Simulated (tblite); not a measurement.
Run report: SiN₂H₅BrO, geometry relaxation (part 1 of 3)

- system: SiN₂H₅BrO, SMILES N[Si](N)(O)Br
- method: GFN2-xTB, R-SCC (tblite 0.8.0)

The geometry comes from this level: PBE0-D4/def2-TZVP.

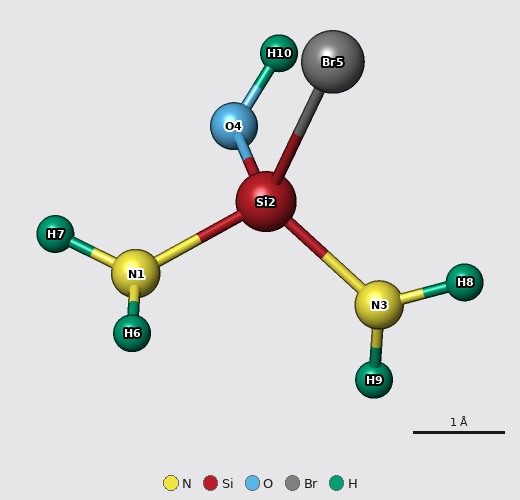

**Figure 1.** The structure as given in the input (ball-and-stick view, seen at a tilt; atoms are numbered from 1 in the order of the input). Bond lengths as drawn: Br–Si 2.25 Å, H–N 1.00 to 1.01 Å, H–O 0.96 Å, N–Si 1.69 Å and O–Si 1.64 Å.

Input (run.py):
```python
# GFN2-xTB geometry optimisation
import json
import numpy as np
from tblite.interface import Calculator
from tblite.interface import symbols_to_numbers
from scipy.optimize import minimize

symbols = list(map(str, np.loadtxt("molecule.xyz", skiprows=2, usecols=0, dtype=str, ndmin=1)))
numbers = np.array(symbols_to_numbers(symbols))
positions = np.loadtxt("molecule.xyz", skiprows=2, usecols=(1, 2, 3), ndmin=2) / 0.5291772

calc = Calculator("GFN2-xTB", numbers, positions, charge=0, uhf=0)
calc.set("verbosity", 0)
calc.set("accuracy", 0.01)
last, frames, energies, grads = [None], [], [], []

def fun(x):
    calc.update(x.reshape(-1, 3))
    last[0] = calc.singlepoint(last[0])
    return float(last[0].get('energy')), last[0].get('gradient').ravel()

def show(x):
    e, g = fun(x)
    frames.append(x.reshape(-1, 3).tolist())
    energies.append(e)
    grads.append(g.reshape(-1, 3).tolist())
    print(f"{len(energies) - 1:4d} {e:16.9f} {np.abs(g).max():12.3e} {np.linalg.norm(g):12.3e}")

print("step      energy/Eh       max grad     grad norm")
show(positions.ravel())
opt = minimize(fun, positions.ravel(), jac=True, method="BFGS", callback=show, options={"gtol": 3e-05, "maxiter": 500})
print("converged:", opt.success, "-", opt.message)
fun(opt.x)
wfn = last[0]
final = opt.x.reshape(-1, 3)
print("final geometry (angstrom)")
for s, p in zip(symbols, final * 0.529177210903):
    print(f"{s:<2} {p[0]:12.6f} {p[1]:12.6f} {p[2]:12.6f}")
print(f"Total energy: {wfn.get('energy') * 27.211386:.8f} eV")
eps = np.atleast_2d(wfn.get("orbital-energies")) * 27.211386
occ = np.atleast_2d(wfn.get("orbital-occupations"))
filled = occ.sum(axis=0) if eps.shape[0] == 1 else occ[0]
homo = np.nonzero(filled > 0.5)[0].max()
print(f"HOMO {eps[0, homo]:.4f} eV")
if homo + 1 < eps.shape[1]:
    print(f"LUMO {eps[0, homo + 1]:.4f} eV, gap {eps[0, homo + 1] - eps[0, homo]:.4f} eV")
mu = wfn.get("dipole") * 2.541746
print(f"Dipole moment: {np.linalg.norm(mu):.4f} D, components " + " ".join(f"{c:.4f}" for c in mu))
q = wfn.get("charges")
print("Charges:", " ".join(f"{s}{i + 1}={c:+.4f}" for i, (s, c) in enumerate(zip(symbols, q))))
out = {k: np.asarray(wfn.get(k)).tolist() for k in ("energy", "gradient", "charges", "dipole", "orbital-energies", "orbital-occupations")}
out.update(symbols=symbols, positions=(positions * 0.529177210903).tolist(), final=final.tolist(), frames=frames, step_energies=energies, grads=grads, success=bool(opt.success))
json.dump(out, open("results.json", "w"))
```

File molecule.xyz:
```
10

N     -1.062700    -0.365800    -1.097000
Si     0.194800     0.148500    -0.096100
N     -0.235600    -0.182000     1.507400
O      1.523600    -0.550500    -0.747500
Br     0.643700     2.355000    -0.052100
H     -2.018400    -0.147600    -0.873100
H     -0.912600    -0.490000    -2.084000
H      0.094700     0.384200     2.269200
H     -0.498900    -1.111100     1.792000
H      2.354400    -0.091800    -0.615800
```

Hardware: 1 thread of Intel Xeon @ 2.50GHz (Skylake/Cascade Lake), 189 GiB of memory available, shared host.

Run as:
```bash
python run.py
```

Log:
```
step      energy/Eh       max grad     grad norm
   0    -18.394803974    1.473e-02    2.518e-02
   1    -18.395178403    4.176e-03    8.593e-03
   2    -18.395258117    3.224e-03    6.703e-03
   3    -18.395352667    4.290e-03    7.358e-03
   4    -18.395448239    5.187e-03    8.093e-03
   5    -18.395551078    3.504e-03    6.713e-03
   6    -18.395601131    2.703e-03    4.312e-03
   7    -18.395625972    2.058e-03    3.273e-03
   8    -18.395643760    2.063e-03    3.301e-03
   9    -18.395663046    2.026e-03    3.290e-03
  10    -18.395679937    1.259e-03    2.905e-03
  11    -18.395693617    1.307e-03    2.752e-03
  12    -18.395708434    1.252e-03    3.094e-03
  13    -18.395727661    2.077e-03    3.482e-03
  14    -18.395746834    1.993e-03    3.078e-03
  15    -18.395758748    1.073e-03    1.975e-03
  16    -18.395763729    6.745e-04    1.322e-03
  17    -18.395766327    4.208e-04    1.185e-03
  18    -18.395768745    4.633e-04    1.105e-03
  19    -18.395770764    3.886e-04    9.247e-04
  20    -18.395772060    3.454e-04    7.593e-04
  21    -18.395772985    4.324e-04    7.299e-04
  22    -18.395774045    4.681e-04    8.274e-04
  23    -18.395775587    4.505e-04    1.016e-03
  24    -18.395777703    6.530e-04    1.166e-03
  25    -18.395779983    5.785e-04    1.090e-03
  26    -18.395781675    3.703e-04    8.050e-04
  27    -18.395782595    3.145e-04    6.129e-04
  28    -18.395783218    2.717e-04    6.120e-04
  29    -18.395784008    3.480e-04    7.248e-04
  30    -18.395785152    3.619e-04    8.557e-04
  31    -18.395786489    3.702e-04    8.385e-04
  32    -18.395787536    2.438e-04    6.614e-04
  33    -18.395788194    2.070e-04    5.625e-04
  34    -18.395788770    2.273e-04    6.043e-04
  35    -18.395789546    3.132e-04    7.008e-04
  36    -18.395790476    3.274e-04    7.028e-04
  37    -18.395791237    2.009e-04    5.620e-04
  38    -18.395791719    1.920e-04    4.884e-04
  39    -18.395792179    2.591e-04    5.611e-04
  40    -18.395792918    3.912e-04    7.304e-04
  41    -18.395794082    4.790e-04    8.854e-04
  42    -18.395795582    4.254e-04    8.584e-04
  43    -18.395796457    2.195e-04    6.105e-04
  44    -18.395796996    1.800e-04    4.697e-04
  45    -18.395797389    1.900e-04    5.339e-04
  46    -18.395798026    3.273e-04    6.748e-04
  47    -18.395799017    4.250e-04    7.809e-04
  48    -18.395800111    3.602e-04    6.631e-04
  49    -18.395800611    1.874e-04    3.901e-04
  50    -18.395800824    1.828e-04    2.852e-04
  51    -18.395800964    1.676e-04    3.293e-04
  52    -18.395801207    2.019e-04    4.216e-04
  53    -18.395801630    2.737e-04    5.365e-04
  54    -18.395802342    3.479e-04    6.462e-04
  55    -18.395803352    3.649e-04    6.741e-04
  56    -18.395803938    2.446e-04    4.920e-04
  57    -18.395804231    1.223e-04    2.711e-04
  58    -18.395804352    1.043e-04    2.261e-04
  59    -18.395804438    1.227e-04    2.653e-04
  60    -18.395804574    1.506e-04    2.990e-04
  61    -18.395804793    1.644e-04    3.096e-04
  62    -18.395805076    1.100e-04    2.410e-04
  63    -18.395805175    7.421e-05    1.689e-04
  64    -18.395805227    6.574e-05    1.560e-04
  65    -18.395805273    8.205e-05    1.729e-04
  66    -18.395805354    1.011e-04    2.019e-04
  67    -18.395805494    1.281e-04    2.350e-04
  68    -18.395805717    1.412e-04    2.566e-04
  69    -18.395805959    1.072e-04    2.281e-04
  70    -18.395806050    6.191e-05    1.693e-04
  71    -18.395806108    7.412e-05    1.348e-04
  72    -18.395806141    7.755e-05    1.397e-04
  73    -18.395806195    7.910e-05    1.653e-04
  74    -18.395806287    8.509e-05    2.102e-04
  75    -18.395806445    1.048e-04    2.672e-04
  76    -18.395806705    1.519e-04    3.302e-04
  77    -18.395807090    1.833e-04    3.765e-04
  78    -18.395807420    1.835e-04    3.728e-04
  79    -18.395807684    1.415e-04    2.690e-04
  80    -18.395807845    9.067e-05    1.968e-04
  81    -18.395807906    7.543e-05    1.889e-04
  82    -18.395807975    8.041e-05    1.920e-04
  83    -18.395808089    1.495e-04    2.627e-04
  84    -18.395808283    1.752e-04    3.169e-04
  85    -18.395808615    2.015e-04    4.010e-04
  86    -18.395809152    2.127e-04    4.923e-04
  87    -18.395809910    2.236e-04    5.928e-04
  88    -18.395810575    2.344e-04    5.411e-04
  89    -18.395811452    2.500e-04    5.023e-04
  90    -18.395812396    2.155e-04    4.711e-04
  91    -18.395813400    1.044e-03    2.177e-03
  92    -18.395815250    1.413e-03    2.923e-03
  93    -18.395818658    1.958e-03    4.041e-03
  94    -18.395823920    2.975e-03    6.149e-03
  95    -18.395833001    3.912e-03    8.041e-03
  96    -18.395849574    4.858e-03    9.980e-03
  97    -18.395878226    6.529e-03    1.286e-02
  98    -18.395902108    8.135e-03    1.816e-02
  99    -18.395941979    9.736e-03    1.959e-02
 100    -18.396017615    9.709e-03    1.850e-02
 101    -18.396160112    1.007e-02    1.848e-02
 102    -18.396415723    9.375e-03    1.567e-02
 103    -18.396772666    7.820e-03    1.458e-02
 104    -18.396903270    3.401e-03    7.248e-03
 105    -18.396973468    3.862e-03    7.187e-03
 106    -18.397028295    5.904e-03    8.478e-03
 107    -18.397062247    2.655e-03    4.862e-03
 108    -18.397116801    1.076e-03    2.847e-03
 109    -18.397188802    3.124e-03    4.722e-03
 110    -18.397232384    3.016e-03    6.372e-03
 111    -18.397279542    1.540e-03    3.828e-03
 112    -18.397316319    1.503e-03    3.744e-03
 113    -18.397340495    1.469e-03    3.102e-03
 114    -18.397348957    1.611e-03    3.019e-03
 115    -18.397359470    1.345e-03    2.589e-03
 116    -18.397377458    1.245e-03    2.493e-03
 117    -18.397406228    8.944e-04    2.542e-03
 118    -18.397446535    2.288e-03    4.245e-03
 119    -18.397476145    2.553e-03    6.010e-03
 120    -18.397494839    2.966e-03    5.199e-03
 121    -18.397522913    2.651e-03    4.937e-03
 122    -18.397556370    1.302e-03    3.044e-03
 123    -18.397571182    1.104e-03    2.498e-03
 124    -18.397582655    1.221e-03    2.090e-03
 125    -18.397591704    9.354e-04    1.611e-03
 126    -18.397597718    9.656e-04    1.813e-03
 127    -18.397602454    1.249e-03    2.111e-03
 128    -18.397608473    1.524e-03    2.388e-03
 129    -18.397614295    1.096e-03    1.799e-03
 130    -18.397619320    5.461e-04    1.121e-03
 131    -18.397622519    2.505e-04    6.333e-04
 132    -18.397624047    2.196e-04    5.648e-04
 133    -18.397624725    1.948e-04    4.839e-04
 134    -18.397625083    1.180e-04    2.807e-04
 135    -18.397625214    5.527e-05    1.406e-04
 136    -18.397625250    4.758e-05    1.042e-04
 137    -18.397625268    4.680e-05    9.930e-05
 138    -18.397625294    4.910e-05    1.172e-04
 139    -18.397625337    5.058e-05    1.472e-04
 140    -18.397625415    7.124e-05    1.904e-04
 141    -18.397625553    1.069e-04    2.503e-04
 142    -18.397625798    1.566e-04    3.259e-04
 143    -18.397626210    2.110e-04    4.153e-04
 144    -18.397626826    2.401e-04    4.818e-04
 145    -18.397627341    2.115e-04    4.415e-04
 146    -18.397627666    1.472e-04    2.888e-04
 147    -18.397627819    6.106e-05    1.090e-04
 148    -18.397627842    1.573e-05    3.314e-05
converged: True - Optimization terminated successfully.
final geometry (angstrom)
N     -1.116189    -0.313054    -1.089460
Si     0.196775     0.181597    -0.108440
N      0.108271    -0.189795     1.563059
O      1.471089    -0.512176    -0.818979
Br     0.470841     2.398465    -0.082080
H     -2.024626     0.098470    -0.962819
H     -0.941482    -0.504218    -2.061024
H     -0.463506     0.378280     2.164816
H      0.043296    -1.156695     1.831668
H      2.338532    -0.431975    -0.433741
Total energy: -500.62495269 eV
HOMO -10.8549 eV
LUMO -3.8359 eV, gap 7.0189 eV
Dipole moment: 5.4146 D, components -1.2529 -5.2227 0.6868
Charges: N1=-0.4015 Si2=+0.6090 N3=-0.4103 O4=-0.4784 Br5=-0.2645 H6=+0.1571 H7=+0.1686 H8=+0.1613 H9=+0.1499 H10=+0.3088
```

Trajectory as extended XYZ (Å, eV, eV/Å), 45 of the 149 frames kept, from step=0 to step=148:
```
10
Properties=species:S:1:pos:R:3:forces:R:3 step=0 energy=-500.54812
N    -1.0627   -0.3658   -1.0970   -0.4542  -0.1095  -0.3537
Si    0.1948    0.1485   -0.0961    0.7573   0.1072  -0.2950
N    -0.2356   -0.1820    1.5074   -0.1391  -0.1323   0.4731
O     1.5236   -0.5505   -0.7475   -0.1014   0.3979   0.2492
Br    0.6437    2.3550   -0.0521   -0.0973  -0.1422  -0.0021
H    -2.0184   -0.1476   -0.8731    0.0847  -0.0158  -0.0746
H    -0.9126   -0.4900   -2.0840   -0.0514   0.0232   0.0968
H     0.0947    0.3842    2.2692   -0.0345  -0.0874   0.0340
H    -0.4989   -1.1111    1.7920    0.0673   0.1859  -0.0145
H     2.3544   -0.0918   -0.6158   -0.0313  -0.2271  -0.1133
10
Properties=species:S:1:pos:R:3:forces:R:3 step=3 energy=-500.56305
N    -1.0683   -0.3683   -1.1016    0.0418   0.0092   0.0252
Si    0.2077    0.1510   -0.1011   -0.2175   0.0238   0.0860
N    -0.2386   -0.1809    1.5127   -0.0039   0.0530  -0.0200
O     1.5229   -0.5380   -0.7404    0.0628  -0.0218  -0.0300
Br    0.6388    2.3492   -0.0523   -0.0710  -0.0149  -0.0049
H    -2.0202   -0.1467   -0.8761    0.0066   0.0156  -0.0481
H    -0.9156   -0.4894   -2.0858   -0.0533   0.0122  -0.0231
H     0.0942    0.3814    2.2749   -0.0125  -0.0516   0.0583
H    -0.4971   -1.1083    1.7939    0.0265   0.0389   0.0187
H     2.3594   -0.1010   -0.6212    0.2206  -0.0645  -0.0621
10
Properties=species:S:1:pos:R:3:forces:R:3 step=7 energy=-500.57048
N    -1.0696   -0.3702   -1.1043    0.0020   0.0006  -0.0025
Si    0.2009    0.1535   -0.0980    0.0630  -0.0461   0.0030
N    -0.2438   -0.1728    1.5172   -0.0285  -0.0080   0.0278
O     1.5301   -0.5240   -0.7342    0.0002  -0.0327  -0.0064
Br    0.6225    2.3443   -0.0532   -0.0582   0.1058  -0.0049
H    -2.0222   -0.1431   -0.8855    0.0100   0.0154   0.0022
H    -0.9254   -0.4870   -2.0908    0.0151   0.0115   0.0055
H     0.0928    0.3730    2.2897    0.0197   0.0246  -0.0011
H    -0.4924   -1.1022    1.7985   -0.0108  -0.0316  -0.0094
H     2.3900   -0.1226   -0.6363   -0.0126  -0.0396  -0.0142
10
Properties=species:S:1:pos:R:3:forces:R:3 step=10 energy=-500.57195
N    -1.0686   -0.3700   -1.1042    0.0370   0.0003   0.0282
Si    0.2031    0.1500   -0.0957    0.0568   0.0598  -0.0023
N    -0.2475   -0.1721    1.5206    0.0008   0.0037  -0.0367
O     1.5322   -0.5271   -0.7349   -0.0229  -0.0023   0.0193
Br    0.6123    2.3550   -0.0541   -0.0648  -0.0439  -0.0063
H    -2.0206   -0.1406   -0.8870   -0.0026   0.0213   0.0169
H    -0.9253   -0.4851   -2.0908    0.0292   0.0094  -0.0101
H     0.0946    0.3736    2.2915    0.0076  -0.0049  -0.0110
H    -0.4925   -1.1040    1.7982   -0.0023  -0.0092   0.0099
H     2.3952   -0.1308   -0.6406   -0.0388  -0.0341  -0.0078
10
Properties=species:S:1:pos:R:3:forces:R:3 step=13 energy=-500.57325
N    -1.0641   -0.3696   -1.1019    0.0010   0.0197  -0.0070
Si    0.2094    0.1534   -0.0935   -0.1068   0.0144   0.0013
N    -0.2510   -0.1709    1.5208    0.0286  -0.0073  -0.0057
O     1.5319   -0.5302   -0.7333   -0.0181  -0.0314  -0.0051
Br    0.5935    2.3601   -0.0557   -0.0323  -0.0346  -0.0056
H    -2.0176   -0.1356   -0.8871    0.0746   0.0058   0.0120
H    -0.9223   -0.4816   -2.0906    0.0291   0.0156   0.0572
H     0.0969    0.3725    2.2922   -0.0101  -0.0306  -0.0345
H    -0.4923   -1.1053    1.7988    0.0160   0.0479  -0.0164
H     2.3986   -0.1439   -0.6467    0.0180   0.0004   0.0037
10
Properties=species:S:1:pos:R:3:forces:R:3 step=17 energy=-500.57430
N    -1.0602   -0.3681   -1.1002   -0.0118  -0.0162  -0.0072
Si    0.2087    0.1562   -0.0926    0.0088  -0.0143  -0.0032
N    -0.2510   -0.1706    1.5195    0.0103   0.0056   0.0051
O     1.5290   -0.5349   -0.7317   -0.0044   0.0134   0.0070
Br    0.5758    2.3619   -0.0577   -0.0049  -0.0014  -0.0057
H    -2.0103   -0.1303   -0.8846   -0.0201   0.0157   0.0100
H    -0.9154   -0.4777   -2.0869    0.0216   0.0019  -0.0215
H     0.0986    0.3704    2.2899    0.0097   0.0080   0.0177
H    -0.4913   -1.1039    1.7975    0.0016  -0.0073  -0.0093
H     2.3991   -0.1541   -0.6502   -0.0109  -0.0055   0.0072
10
Properties=species:S:1:pos:R:3:forces:R:3 step=20 energy=-500.57446
N    -1.0611   -0.3695   -1.1010    0.0006  -0.0104   0.0050
Si    0.2077    0.1550   -0.0927   -0.0002   0.0176   0.0043
N    -0.2497   -0.1700    1.5202    0.0054  -0.0018   0.0075
O     1.5281   -0.5345   -0.7310    0.0015  -0.0095  -0.0091
Br    0.5724    2.3619   -0.0587   -0.0047  -0.0072  -0.0068
H    -2.0104   -0.1279   -0.8836   -0.0039   0.0058  -0.0178
H    -0.9122   -0.4766   -2.0878   -0.0056   0.0056  -0.0018
H     0.0998    0.3705    2.2913    0.0067   0.0007   0.0062
H    -0.4906   -1.1038    1.7961    0.0014  -0.0046   0.0013
H     2.3990   -0.1562   -0.6500   -0.0012   0.0039   0.0112
10
Properties=species:S:1:pos:R:3:forces:R:3 step=24 energy=-500.57461
N    -1.0617   -0.3729   -1.1005    0.0018   0.0055   0.0025
Si    0.2068    0.1559   -0.0922   -0.0021  -0.0336  -0.0039
N    -0.2467   -0.1699    1.5222    0.0066  -0.0022  -0.0105
O     1.5269   -0.5357   -0.7319   -0.0100   0.0182   0.0067
Br    0.5676    2.3613   -0.0615    0.0019   0.0160  -0.0056
H    -2.0105   -0.1240   -0.8871    0.0113  -0.0001  -0.0174
H    -0.9102   -0.4740   -2.0882   -0.0080   0.0033   0.0170
H     0.1026    0.3704    2.2939    0.0001  -0.0143  -0.0063
H    -0.4895   -1.1044    1.7952    0.0071   0.0116   0.0092
H     2.3978   -0.1578   -0.6469   -0.0087  -0.0046   0.0084
```

Cost: the tblite run behind this (10 atoms in its input) took 3.9 s (wall time) on one thread of Intel Xeon at 2.5 GHz (Skylake/Cascade Lake). The machine was shared with other jobs, which can slow a run.
